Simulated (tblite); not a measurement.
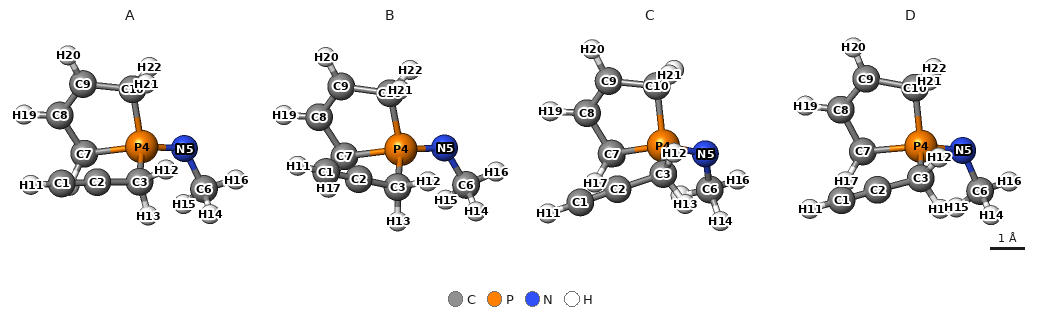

4 geometries from one relaxation of C8H12NP, in shuffled order. Style: ball-and-stick. Shown from a free direction.

Level of theory: GFN2-xTB geometry optimisation, gas phase (tblite 0.8.0). 

> Put them in the order of the run, from the start to the converged end.

C, D, A, B. They are steps 0, 46, 84, 161, at +17.5 kcal/mol, +1.60 kcal/mol, +0.54 kcal/mol relative to the last. The atom that moves furthest after the best rigid fit is an H atom (1.72 Å). By element the largest moves are H 1.72 Å, C 1.08 Å, P 0.30 Å, N 0.30 Å. Near-neighbour distances that change, for instance: C–P 1.801 → 1.877 Å, C–H 1.124 → 1.079 Å, C–C 1.280 → 1.322 Å, C–C 1.478 → 1.437 Å. Among the angles between lasting bonds that change: C–P–C 111.4° → 102.1°, N–P–C 114.3° → 122.9°, P–C–H 113.3° → 106.1°. Groups turn about C–P by about 45°, N–P by about 35°, C–N by about 20°. After 161 geometry steps the energy has fallen by 17.5 kcal/mol. The run took 1.3 s on 1 thread of Arm Neoverse V2, on a shared host.
